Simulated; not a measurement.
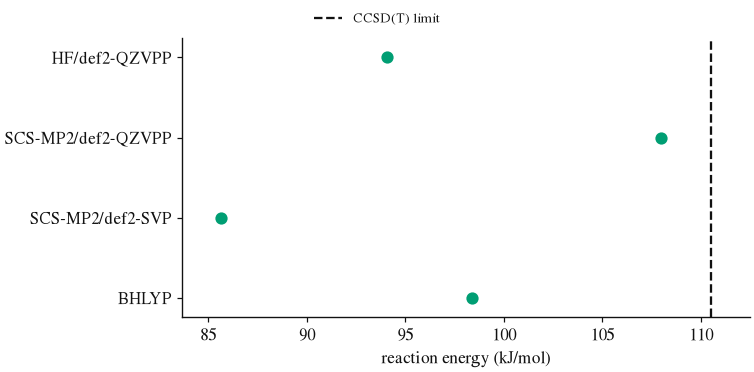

Electronic reaction energy of CH₆ClFSi₂ (F[SiH2]C[SiH2]Cl) + NH₃ (N) → CH₆FNSi (NC[SiH2]F) + SiH₃Cl ([SiH3]Cl) (SMILES in brackets) at several levels (functionals in def2-TZVPP unless a basis is named), isolated molecules at PBE0-D4 triple-zeta geometries, minima by their frequencies, no zero-point or thermal terms. The line is frozen-core CCSD(T) at the basis limit (MP2 extrapolated from triple and quadruple zeta, plus CCSD(T) less MP2 in a smaller set). The distance of SCS-MP2/def2-QZVPP and SCS-MP2/def2-SVP to the limit includes basis error.

What range do the values span, the line included?

Answer. From 85.7 kJ/mol (SCS-MP2/def2-SVP) to 110.5 kJ/mol (CCSD(T) limit).

Which level comes closest to the line (CCSD(T) limit), and which misses most?

Answer. Closest SCS-MP2/def2-QZVPP (108.0 kJ/mol), against 110.5 kJ/mol; farthest SCS-MP2/def2-SVP (85.7 kJ/mol).

Caveats: one conformer of each flexible molecule.
